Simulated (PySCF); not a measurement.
Spin–spin coupling calculation of CH5BFN

The run: spin–spin coupling calculation of CH5BFN, SMILES CB(N)F. Method and program: LDA/pcJ-1 indirect spin-spin coupling, non-relativistic, gas phase (PySCF 2.14.0).

The geometry comes from this level: PBE0-D3(BJ)/def2-SVP. Figures and captions count atoms from 1; the log counts them from 0 in places.

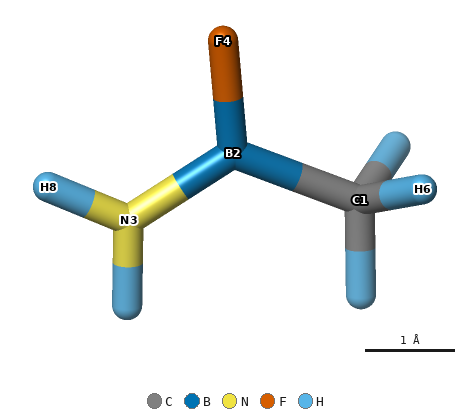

**Figure 1.** The structure (stick view, seen at a tilt; atoms are numbered from 1 in the order of the input). Bond lengths as drawn: B–C 1.57 Å, B–F 1.35 Å, B–N 1.40 Å, C–H 1.10 Å and H–N 1.01 Å.

## Results in brief

- outcome: converged
- total energy: −218.945370 hartree
- HOMO: −6.91 eV
- LUMO: 0.35 eV
- dipole moment: 2.31 D
- hardware: 1 CPU thread, shared host
- wall time: 9.1 s
- peak memory: 0.48 GiB

## Input file
```
{"job": {"kind": "j", "xc": "LDA", "basis": "pcJ-1"}, "charge": 0, "multiplicity": 1}
C     -1.097904     0.265424    -0.368834
B      0.231798     0.178814     0.464172
N      1.361876    -0.545969     0.070760
F      0.300818     0.835905     1.638748
H     -1.056574    -0.252893    -1.337832
H     -1.364439     1.319497    -0.549341
H     -1.928679    -0.167262     0.213338
H      2.202941    -0.588543     0.631285
H      1.407897    -1.061119    -0.795853
```

The first line tells a small driver script what to run in PySCF; the rest is the geometry in Å.

Launched with:
```bash
OMP_NUM_THREADS=1 python <driver script> task.json out
```

## Output
```
coarse grid: 7424 points
cycle   1  E = -218.8157288248  dE =  1.794e-01  |g| = 7.137e-01  |ddm| = 2.255e+00
cycle   2  E = -218.6534361163  dE =  1.623e-01  |g| = 1.171e+00  |ddm| = 1.289e+00
cycle   3  E = -218.9206125981  dE = -2.672e-01  |g| = 9.616e-02  |ddm| = 8.134e-01
cycle   4  E = -218.9215419980  dE = -9.294e-04  |g| = 6.722e-02  |ddm| = 9.664e-02
cycle   5  E = -218.9224089563  dE = -8.670e-04  |g| = 8.000e-03  |ddm| = 4.198e-02
cycle   6  E = -218.9224225867  dE = -1.363e-05  |g| = 3.365e-03  |ddm| = 8.015e-03
cycle   7  E = -218.9224245446  dE = -1.958e-06  |g| = 1.025e-03  |ddm| = 2.362e-03
final grid: 71872 points
cycle   8  E = -218.9453598758  dE = -1.082e-04  |g| = 8.600e-03  |ddm| = 1.400e-02
cycle   9  E = -218.9453415875  dE =  1.829e-05  |g| = 1.345e-02  |ddm| = 1.085e-02
cycle  10  E = -218.9453699328  dE = -2.835e-05  |g| = 1.505e-03  |ddm| = 7.619e-03
cycle  11  E = -218.9453700349  dE = -1.021e-07  |g| = 1.032e-03  |ddm| = 1.407e-03
cycle  12  E = -218.9453702514  dE = -2.165e-07  |g| = 1.123e-04  |ddm| = 6.618e-04
cycle  13  E = -218.9453702535  dE = -2.132e-09  |g| = 4.608e-05  |ddm| = 8.592e-05
cycle  14  E = -218.9453702540  dE = -4.327e-10  |g| = 6.710e-06  |ddm| = 2.856e-05
```

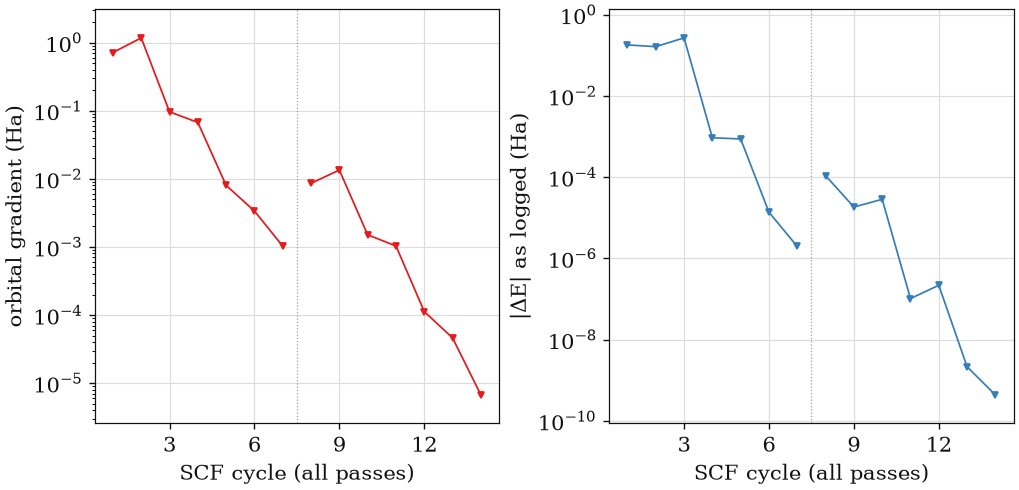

**Figure 2.** Convergence of the self-consistent field: orbital gradient and size of the energy change against the SCF cycle. The dotted line marks the change from a coarse to the final integration grid. The first 7 cycles use a coarse grid, the final grid takes over at cycle 8, and the field converges after 14 cycles in all.

```
converged SCF energy = -218.9453702540

Indirect spin-spin couplings (Hz)
  i      j    bonds     total        FC       PSO       DSO        SD
  0 C    1 B    1     53.932    54.808    -1.510     0.281     0.353
  0 C    2 N    2     -6.149    -6.325     0.173     0.009    -0.006
  0 C    3 F    2     19.203    25.307    -6.326    -0.138     0.359
  0 C    4 H    1     98.330    95.587     1.840     0.560     0.343
  0 C    5 H    1     95.429    92.688     1.851     0.567     0.323
  0 C    6 H    1     94.034    91.256     1.892     0.567     0.319
  0 C    7 H    3      4.795     4.856     0.470    -0.557     0.026
  0 C    8 H    3      0.653     0.784    -0.034    -0.064    -0.034
  1 B    2 N    1    -28.456   -30.813     2.790    -0.115    -0.318
  1 B    3 F    1   -159.908  -117.041   -43.955     0.761     0.326
  1 B    4 H    2     -0.964    -0.742    -0.182    -0.087     0.046
  1 B    5 H    2     -4.925    -4.968    -0.053    -0.016     0.112
  1 B    6 H    2     -4.842    -4.923    -0.042    -0.001     0.124
  1 B    7 H    2     -1.380    -0.229    -0.207    -0.777    -0.167
  1 B    8 H    2      6.041     7.205    -0.291    -0.735    -0.138
  2 N    3 F    2      0.201    -8.065    10.026     0.074    -1.834
  2 N    4 H    3     -0.688    -0.783     0.062     0.002     0.031
  2 N    5 H    3     -1.140    -1.172    -0.107     0.136     0.003
  2 N    6 H    3     -0.757    -0.786    -0.096     0.126    -0.000
  2 N    7 H    1    -69.062   -65.629    -2.769    -0.257    -0.407
  2 N    8 H    1    -71.602   -68.102    -2.825    -0.249    -0.426
  3 F    4 H    3     27.053    28.814     0.132    -1.865    -0.028
  3 F    5 H    3      0.422     0.839    -0.096    -0.405     0.083
  3 F    6 H    3     -0.578    -0.439     0.188    -0.497     0.169
  3 F    7 H    3      0.753     7.284    -5.014    -0.453    -1.064
  3 F    8 H    3     20.539    25.317    -1.943    -2.704    -0.132
  4 H    5 H    2     -8.283    -8.625     2.812    -2.642     0.172
  4 H    6 H    2     -8.815    -9.170     2.779    -2.605     0.180
  4 H    7 H    4      0.739     0.880     1.840    -1.985     0.004
  5 H    6 H    2    -11.737   -12.150     2.616    -2.430     0.227
  5 H    7 H    4      0.356     0.497     1.763    -1.909     0.004
  5 H    8 H    4     -0.392    -0.235     1.154    -1.291    -0.020
  6 H    8 H    4     -0.472    -0.319     1.043    -1.179    -0.018
  7 H    8 H    2      0.107    -0.828     6.264    -5.522     0.194
```

Hardware: one thread of Arm Neoverse V1. The machine was shared with other jobs.
